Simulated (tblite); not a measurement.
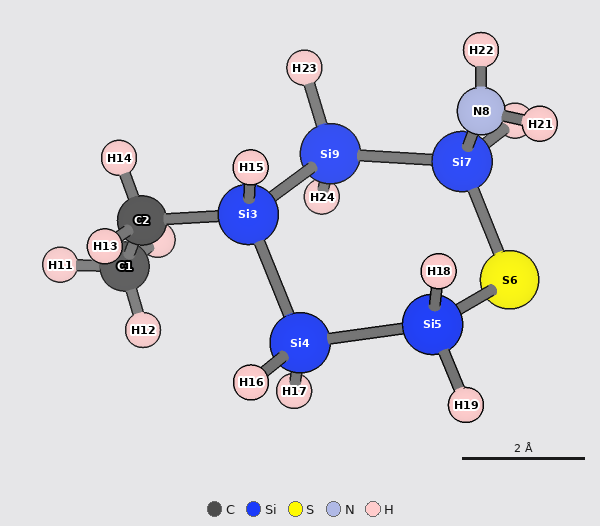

Figure 1. The structure as given in the input (ball-and-stick view, seen at a tilt; atoms are numbered from 1 in the order of the input).

**Run report: C2H15NSSi5, geometry relaxation (part 1 of 2)**

- system: C2H15NSSi5, SMILES CC[Si@H]1[SiH2][SiH2]S[Si@H](N)[SiH2]1
- method: GFN2-xTB geometry optimisation, gas phase (tblite 0.8.0)

Input
```
{"job": {"xc": "GFN2-xTB", "basis": "xTB", "kind": "relax"}, "charge": 0, "multiplicity": 1}
C      3.380300    -0.555900    -0.483100
C      2.706900    -0.072200     0.796200
Si     0.880400     0.221600     0.778100
Si     0.323400     1.835600    -0.784900
Si    -1.965200     2.017700    -0.730800
S     -2.982800     0.277600    -1.467200
Si    -2.491800    -1.148600     0.020300
N     -3.233900    -0.595800     1.445100
Si    -0.265000    -1.689000     0.221500
H      2.958600    -1.513200    -0.812000
H      4.443900    -0.690200    -0.324800
H      3.241500     0.167500    -1.292300
H      3.200900     0.852000     1.130000
H      2.929800    -0.812600     1.588600
H      0.447800     0.697100     2.127300
H      0.990600     3.113500    -0.414200
H      0.810500     1.398200    -2.113000
H     -2.452500     2.352200     0.621200
H     -2.358000     3.142700    -1.625000
H     -3.238600    -2.377400    -0.300500
H     -4.189600    -0.294200     1.212000
H     -3.361500    -1.372000     2.093200
H     -0.048300    -2.713000     1.284000
H      0.261000    -2.221800    -1.064600
```

The first line tells a small driver script what to run in tblite; the rest is the geometry in Å.

Machine: 1 CPU thread, shared host.

Run as:
```bash
OMP_NUM_THREADS=1 python <driver script> task.json out
```

What the program printed
```
step      E/eV     max force
  0    -727.87511    1.800
  1    -728.00146    0.665
  2    -728.05103    0.624
  3    -728.10525    0.626
  4    -728.16446    0.628
  5    -728.24119    0.670
  6    -728.29760    0.622
  7    -728.34262    0.491
  8    -728.36618    0.368
  9    -728.38006    0.295
 10    -728.39128    0.246
 11    -728.39864    0.194
 12    -728.40338    0.201
 13    -728.40736    0.152
 14    -728.41111    0.183
 15    -728.41457    0.173
 16    -728.41756    0.126
 17    -728.41981    0.114
 18    -728.42142    0.078
 19    -728.42273    0.096
 20    -728.42393    0.087
 21    -728.42514    0.085
 22    -728.42655    0.095
 23    -728.42815    0.105
 24    -728.42962    0.079
 25    -728.43070    0.071
 26    -728.43148    0.066
 27    -728.43220    0.064
 28    -728.43309    0.095
 29    -728.43419    0.106
 30    -728.43546    0.103
 31    -728.43690    0.096
 32    -728.43840    0.081
 33    -728.43962    0.081
 34    -728.44035    0.060
 35    -728.44075    0.038
 36    -728.44075    0.038
 37    -728.44091    0.034
 38    -728.44150    0.040
 39    -728.44167    0.047
 40    -728.44219    0.047
 41    -728.44249    0.042
 42    -728.44283    0.054
 43    -728.44312    0.055
 44    -728.44341    0.041
 45    -728.44365    0.037
 46    -728.44389    0.036
 47    -728.44413    0.043
 48    -728.44438    0.037
 49    -728.44465    0.044
 50    -728.44493    0.040
 51    -728.44524    0.049
 52    -728.44556    0.052
 53    -728.44589    0.036
 54    -728.44620    0.038
 55    -728.44647    0.036
 56    -728.44668    0.035
 57    -728.44685    0.033
 58    -728.44703    0.034
 59    -728.44725    0.039
 60    -728.44754    0.050
 61    -728.44784    0.054
 62    -728.44810    0.047
 63    -728.44833    0.040
 64    -728.44857    0.059
 65    -728.44888    0.068
 66    -728.44924    0.057
 67    -728.44957    0.040
 68    -728.44985    0.040
 69    -728.45016    0.047
 70    -728.45052    0.055
 71    -728.45087    0.044
 72    -728.45113    0.038
 73    -728.45132    0.030
 74    -728.45154    0.033
 75    -728.45182    0.043
 76    -728.45213    0.046
 77    -728.45241    0.043
 78    -728.45261    0.027
 79    -728.45277    0.025
 80    -728.45293    0.029
 81    -728.45309    0.035
 82    -728.45329    0.039
 83    -728.45353    0.037
 84    -728.45376    0.034
 85    -728.45394    0.029
 86    -728.45407    0.024
 87    -728.45419    0.028
 88    -728.45434    0.031
 89    -728.45454    0.038
 90    -728.45477    0.038
 91    -728.45499    0.031
 92    -728.45516    0.026
 93    -728.45532    0.027
 94    -728.45549    0.032
 95    -728.45573    0.033
 96    -728.45601    0.044
 97    -728.45631    0.050
 98    -728.45660    0.050
 99    -728.45693    0.044
100    -728.45735    0.042
101    -728.45779    0.040
102    -728.45809    0.035
103    -728.45833    0.036
104    -728.45857    0.040
105    -728.45888    0.048
106    -728.45919    0.039
107    -728.45941    0.026
108    -728.45952    0.026
109    -728.45962    0.023
110    -728.45971    0.022
111    -728.45979    0.020
112    -728.45984    0.016
113    -728.45989    0.016
114    -728.45994    0.013
115    -728.45998    0.017
116    -728.46002    0.016
117    -728.46006    0.013
118    -728.46009    0.012
119    -728.46013    0.011
120    -728.46015    0.010
121    -728.46017    0.008
122    -728.46019    0.006
123    -728.46020    0.007
124    -728.46021    0.008
125    -728.46023    0.009
126    -728.46024    0.011
127    -728.46026    0.011
128    -728.46027    0.010
129    -728.46029    0.009
130    -728.46031    0.010
131    -728.46033    0.011
132    -728.46035    0.011
133    -728.46037    0.007
134    -728.46038    0.007
135    -728.46038    0.009
136    -728.46040    0.010
137    -728.46041    0.009
138    -728.46042    0.007
139    -728.46043    0.006
140    -728.46044    0.009
141    -728.46045    0.009
142    -728.46046    0.007
143    -728.46047    0.008
144    -728.46047    0.007
145    -728.46048    0.006
146    -728.46049    0.005
147    -728.46049    0.005
148    -728.46050    0.005
149    -728.46050    0.005
150    -728.46050    0.005
151    -728.46051    0.005
152    -728.46051    0.004
153    -728.46051    0.003
```

Trajectory as extended XYZ (Å, eV, eV/Å), 12 frames, from step=0 to step=153
```
24
Properties=species:S:1:pos:R:3:forces:R:3 step=0 energy=-727.87511
C     3.3803   -0.5559   -0.4831   -0.4610   0.0220  -0.2560
C     2.7069   -0.0722    0.7962    1.5780  -0.2990   0.8120
Si    0.8804    0.2216    0.7781   -0.9810   0.3440  -0.0390
Si    0.3234    1.8356   -0.7849    0.3410   0.1030   0.1090
Si   -1.9652    2.0177   -0.7308   -0.0200   1.0420  -0.1500
S    -2.9828    0.2776   -1.4672   -0.1700   0.3980  -0.4920
Si   -2.4918   -1.1486    0.0203    0.6060  -1.5180  -0.5970
N    -3.2339   -0.5958    1.4451   -1.3050   0.0420   0.9530
Si   -0.2650   -1.6890    0.2215    0.1370  -0.2930   0.1900
H     2.9586   -1.5132   -0.8120    0.0740   0.2270   0.1180
H     4.4439   -0.6902   -0.3248    0.1220  -0.0170   0.0060
H     3.2415    0.1675   -1.2923    0.0180  -0.1040   0.1460
H     3.2009    0.8520    1.1300    0.0280  -0.1690  -0.1220
H     2.9298   -0.8126    1.5886   -0.0040   0.2310  -0.2390
H     0.4478    0.6971    2.1273    0.2140  -0.1000  -0.1540
H     0.9906    3.1135   -0.4142   -0.2060  -0.1890  -0.3290
H     0.8105    1.3982   -2.1130   -0.0180   0.2380   0.1180
H    -2.4525    2.3522    0.6212   -0.0490  -0.1610  -0.2450
H    -2.3580    3.1427   -1.6250   -0.1850  -0.5010   0.2360
H    -3.2386   -2.3774   -0.3005   -0.0440   0.0530  -0.5090
H    -4.1896   -0.2942    1.2120    0.4940   0.1690   0.4120
H    -3.3615   -1.3720    2.0932    0.1760   0.4860   0.1190
H    -0.0483   -2.7130    1.2840   -0.1610   0.0450  -0.4080
H     0.2610   -2.2218   -1.0646   -0.1820  -0.0480   0.3220
24
Properties=species:S:1:pos:R:3:forces:R:3 step=13 energy=-728.40736
C     3.3877   -0.5505   -0.4587   -0.0340   0.0230   0.0430
C     2.8128   -0.0743    0.8703   -0.0130  -0.0170   0.0310
Si    0.9151    0.2171    0.7804    0.0700   0.0190  -0.0050
Si    0.3446    1.8780   -0.7756   -0.0370  -0.0360   0.0380
Si   -1.9642    2.1091   -0.7689    0.0070  -0.1430  -0.0190
S    -2.9104    0.2817   -1.4522    0.0490   0.0510   0.0180
Si   -2.5655   -1.3200   -0.0110   -0.0310   0.1080  -0.0760
N    -3.2877   -0.7013    1.4284    0.0640   0.0380   0.0220
Si   -0.3087   -1.7187    0.2725    0.1030   0.0970   0.0560
H     2.9245   -1.4884   -0.7619    0.0280   0.0290   0.0050
H     4.4635   -0.7083   -0.3827   -0.0350  -0.0040  -0.0200
H     3.2054    0.1897   -1.2363    0.0210  -0.0280  -0.0010
H     3.3266    0.8425    1.1717   -0.0720  -0.0210  -0.0290
H     3.0380   -0.8135    1.6421   -0.0170  -0.0060  -0.0190
H     0.5392    0.6837    2.1397    0.0420  -0.0130  -0.0310
H     0.9761    3.1878   -0.5467   -0.0320   0.0050   0.0020
H     0.8259    1.5017   -2.1175   -0.0200   0.0160   0.0200
H    -2.5004    2.3395    0.5759   -0.0020   0.0270  -0.0240
H    -2.5528    3.1034   -1.6625   -0.0410  -0.0790   0.0190
H    -3.3301   -2.4008   -0.6421   -0.0570   0.0410  -0.0540
H    -4.1395   -0.1663    1.3384    0.0550  -0.0360   0.0250
H    -3.3150   -1.2578    2.2670    0.0110  -0.0040  -0.0350
H    -0.1103   -2.8267    1.2150   -0.0490  -0.0560   0.0880
H     0.2134   -2.2877   -0.9800   -0.0110  -0.0110  -0.0520
24
Properties=species:S:1:pos:R:3:forces:R:3 step=27 energy=-728.43220
C     3.3890   -0.5526   -0.4544    0.0020  -0.0110  -0.0260
C     2.8149   -0.0835    0.8741   -0.0030   0.0010   0.0030
Si    0.9225    0.2152    0.7944    0.0150   0.0030  -0.0320
Si    0.3278    1.8705   -0.7603   -0.0240   0.0100   0.0030
Si   -1.9783    2.0934   -0.7693    0.0350  -0.0440  -0.0260
S    -2.8992    0.2860   -1.4893   -0.0330   0.0010  -0.0470
Si   -2.5574   -1.2963   -0.0515    0.0070  -0.0230   0.0190
N    -3.2124   -0.6785    1.4235    0.0140  -0.0050  -0.0160
Si   -0.3101   -1.7153    0.2945   -0.0160  -0.0040  -0.0230
H     2.9301   -1.4884   -0.7635   -0.0240  -0.0400   0.0000
H     4.4633   -0.7124   -0.3838    0.0270   0.0020   0.0120
H     3.2089    0.1853   -1.2325   -0.0030   0.0340  -0.0200
H     3.3203    0.8360    1.1740   -0.0020   0.0170   0.0070
H     3.0438   -0.8232    1.6426   -0.0070  -0.0180   0.0130
H     0.5831    0.6891    2.1567   -0.0090   0.0020   0.0160
H     0.9205    3.1979   -0.5318    0.0080   0.0060   0.0160
H     0.8129    1.5143   -2.1068   -0.0100   0.0030   0.0360
H    -2.5138    2.3331    0.5731   -0.0290   0.0130  -0.0180
H    -2.6042    3.0385   -1.6850   -0.0010   0.0610   0.0190
H    -3.3810   -2.3278   -0.6918   -0.0050  -0.0180   0.0030
H    -4.0730   -0.1537    1.3631    0.0330  -0.0100   0.0420
H    -3.2400   -1.2826    2.2294    0.0030   0.0360  -0.0140
H    -0.1818   -2.8229    1.2567   -0.0070   0.0050   0.0140
H     0.2023   -2.3019   -0.9570    0.0300  -0.0190   0.0190
24
Properties=species:S:1:pos:R:3:forces:R:3 step=41 energy=-728.44249
C     3.3884   -0.5572   -0.4595   -0.0020  -0.0090  -0.0010
C     2.8115   -0.0915    0.8703   -0.0230   0.0060  -0.0100
Si    0.9183    0.2120    0.7954   -0.0020  -0.0300   0.0060
Si    0.3042    1.8747   -0.7386   -0.0060   0.0040   0.0030
Si   -2.0003    2.0886   -0.7903   -0.0020  -0.0010   0.0100
S    -2.9168    0.2866   -1.5284   -0.0120  -0.0070  -0.0310
Si   -2.5567   -1.2921   -0.0876    0.0180  -0.0040   0.0040
N    -3.1554   -0.6675    1.4074    0.0240   0.0140  -0.0090
Si   -0.3156   -1.7192    0.2879    0.0180  -0.0120  -0.0020
H     2.9311   -1.4943   -0.7701   -0.0160  -0.0100   0.0020
H     4.4628   -0.7175   -0.3834    0.0110   0.0090  -0.0040
H     3.2107    0.1824   -1.2380    0.0010   0.0060   0.0130
H     3.3146    0.8287    1.1744    0.0070  -0.0160   0.0020
H     3.0361   -0.8355    1.6376    0.0010   0.0150  -0.0150
H     0.5909    0.6774    2.1646   -0.0120  -0.0070   0.0020
H     0.8864    3.2024   -0.4931    0.0080   0.0250   0.0150
H     0.8092    1.5270   -2.0778    0.0030   0.0060  -0.0120
H    -2.5670    2.3149    0.5412   -0.0110   0.0110   0.0100
H    -2.6102    3.0655   -1.6852    0.0040   0.0090  -0.0100
H    -3.4077   -2.3194   -0.6970   -0.0030  -0.0190  -0.0120
H    -4.0059   -0.1249    1.3920    0.0070  -0.0170   0.0220
H    -3.1522   -1.2747    2.2108   -0.0160   0.0380   0.0060
H    -0.2320   -2.7944    1.2921    0.0040   0.0030   0.0040
H     0.2437   -2.3522   -0.9193    0.0010  -0.0140   0.0060
24
Properties=species:S:1:pos:R:3:forces:R:3 step=55 energy=-728.44647
C     3.3764   -0.5587   -0.4653    0.0020  -0.0030  -0.0110
C     2.8006   -0.0942    0.8650    0.0130  -0.0090  -0.0010
Si    0.9080    0.1977    0.7860   -0.0040   0.0250   0.0020
Si    0.2949    1.8883   -0.7201    0.0260  -0.0040   0.0050
Si   -2.0092    2.0875   -0.7858   -0.0200  -0.0050  -0.0080
S    -2.9029    0.2759   -1.5382    0.0210   0.0120   0.0130
Si   -2.5402   -1.2994   -0.0884   -0.0100   0.0150  -0.0310
N    -3.1310   -0.6403    1.3949    0.0180  -0.0040  -0.0090
Si   -0.3021   -1.7451    0.2825   -0.0080   0.0050   0.0070
H     2.9166   -1.4941   -0.7780   -0.0010  -0.0040   0.0010
H     4.4512   -0.7189   -0.3905   -0.0020   0.0010  -0.0070
H     3.1982    0.1845   -1.2400    0.0040   0.0030  -0.0060
H     3.3082    0.8228    1.1697   -0.0170   0.0100   0.0050
H     3.0262   -0.8387    1.6302    0.0040  -0.0100   0.0080
H     0.5552    0.6392    2.1573    0.0110   0.0000   0.0040
H     0.8779    3.2139   -0.4522   -0.0160  -0.0110   0.0190
H     0.8028    1.5703   -2.0665    0.0040   0.0000   0.0020
H    -2.6024    2.3313    0.5316   -0.0030  -0.0110  -0.0030
H    -2.5923    3.0657   -1.6969   -0.0170  -0.0050  -0.0170
H    -3.3881   -2.3339   -0.6933   -0.0090   0.0090   0.0160
H    -3.9899   -0.1109    1.3757    0.0140  -0.0100   0.0070
H    -3.1044   -1.2126    2.2228   -0.0060   0.0100   0.0000
H    -0.2197   -2.7973    1.3097   -0.0070  -0.0110   0.0200
H     0.2545   -2.4131   -0.9048    0.0040  -0.0020  -0.0170
```

Run time: the GFN2-xTB geometry optimisation behind this (24 atoms in its input) took 2.5 s of wall time on one thread of Arm Neoverse V1. The machine was shared with other jobs, which can slow a run.
